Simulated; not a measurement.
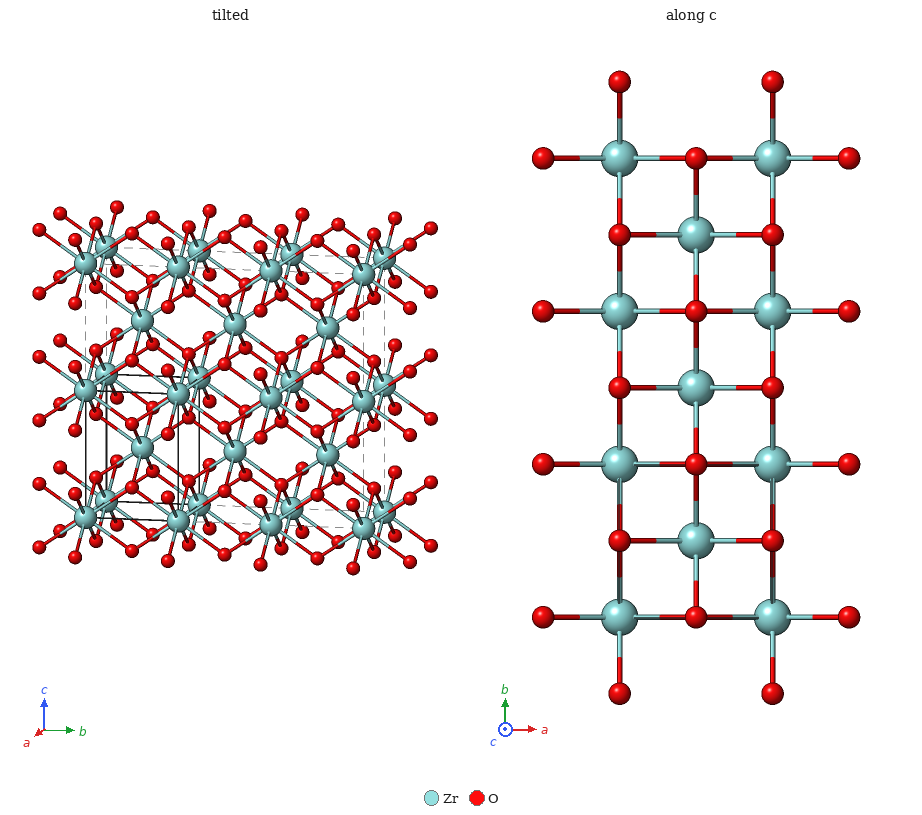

Drawn in the ball-and-stick manner and seen slightly off an axis and along the c axis. A 1×3×2 array of cells is drawn; the conventional unit cell has the solid edges. Some neighbours outside the box are added.

ZrO2, space group I4/mmm (No. 139), a = 3.60 Å, b = 3.60 Å, c = 4.89 Å, α = 90.00°, β = 90.00°, γ = 90.00°.

Calculation details: unnamed code, DFT, r2SCAN, plane waves, PAW; E_cut = 500 eV, k-points about 0.27 Å⁻¹ apart, no spin polarisation.

Q: Classify it as metallic or gapped, with the value.

A: An insulator at this level, with a gap of 3.47 eV, indirect; the smallest direct gap is 3.98 eV.

Q: What is the mean of the ε∞ tensor's diagonal?

A: ε∞ averages 5.3.

Its origin is a structure type filled with these elements by a generator (whether the compound takes this form wasn't checked). The cell was then strained or its atoms displaced on purpose. A calculation with the program used it as input.

Cost: the run behind this (3 atoms in its input) took 30 s on 2 threads of AMD EPYC 7R13 (Zen 3), with a peak memory of 1 GiB. The host was shared, and the program was a development build.
